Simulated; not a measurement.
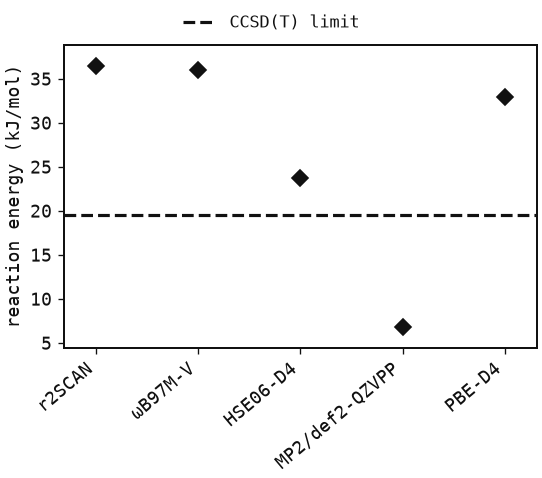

Electronic reaction energy of HfHOCl₂F ([OH][Hf]([F])([Cl])[Cl]) + HI (I) → HfHOICl₂ ([OH][Hf]([Cl])([Cl])[I]) + HF (F) (SMILES in brackets) at several levels (functionals in def2-TZVPP unless a basis is named), isolated molecules at PBE0-D4 triple-zeta geometries, minima by their frequencies, no zero-point or thermal terms. The line is frozen-core CCSD(T) at the basis limit (MP2 extrapolated from triple and quadruple zeta, plus CCSD(T) less MP2 in a smaller set). No dispersion term is added to r2SCAN. The distance of MP2/def2-QZVPP to the limit includes basis error. Core potentials past Kr. The limit lies 5.1 kJ/mol from CCSD(T)/def2-TZVPP, so the line itself is uncertain by a part of that.

Which level comes closest to the line (CCSD(T) limit), and which misses most?

Closest HSE06-D4 (23.7 kJ/mol), against 19.4 kJ/mol; farthest r2SCAN (36.5 kJ/mol).

Give the values.

| level | kJ/mol | less CCSD(T) limit |
| --- | --- | --- |
| r2SCAN | 36.5 | 17.0 |
| ωB97M-V | 36.0 | 16.5 |
| HSE06-D4 | 23.7 | 4.2 |
| MP2/def2-QZVPP | 6.7 | −12.7 |
| PBE-D4 | 32.9 | 13.5 |
| CCSD(T) limit | 19.4 | 0.0 |

Caveats: outer-core shells are correlated without core-valence functions, which makes the correlated values less sure; spin-orbit coupling is left out, and with I and Hf it can shift these values.
